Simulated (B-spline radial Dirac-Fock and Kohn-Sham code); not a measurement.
Atomic Am, configuration [Rn] 5f6 6d1 7s2, which is not the ground configuration. Computed with a B-spline radial atomic code: the impulse approximation on Dirac–Fock orbitals (average of configuration). Open shells are averaged over j.

Before looking at the plot, say what to expect. Its caption: Compton profiles of the subshells 6p1/2, 6d3/2, 6d5/2 and 7s1/2, per electron.

6p1/2: J(0) = 0.361, half width 1.2 a.u., ⟨p⟩ = 2.41 a.u.; 6d3/2: J(0) = 0.545, half width 0.82 a.u., ⟨p⟩ = 1.31 a.u.; 6d5/2: J(0) = 0.573, half width 0.78 a.u., ⟨p⟩ = 1.24 a.u.; 7s1/2: J(0) = 1.82, half width 0.23 a.u., ⟨p⟩ = 0.600 a.u. Of these the tallest at pz = 0 is 7s1/2.

The result:

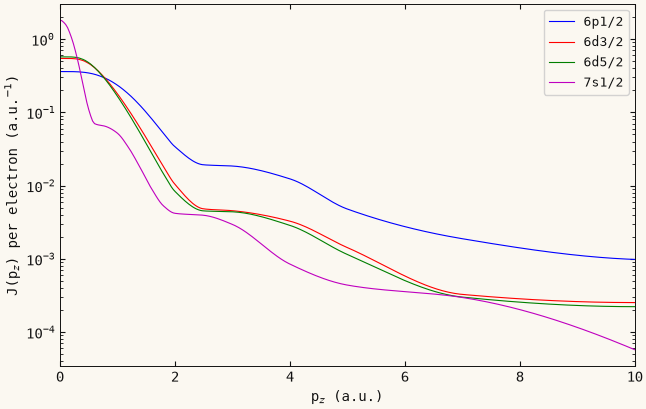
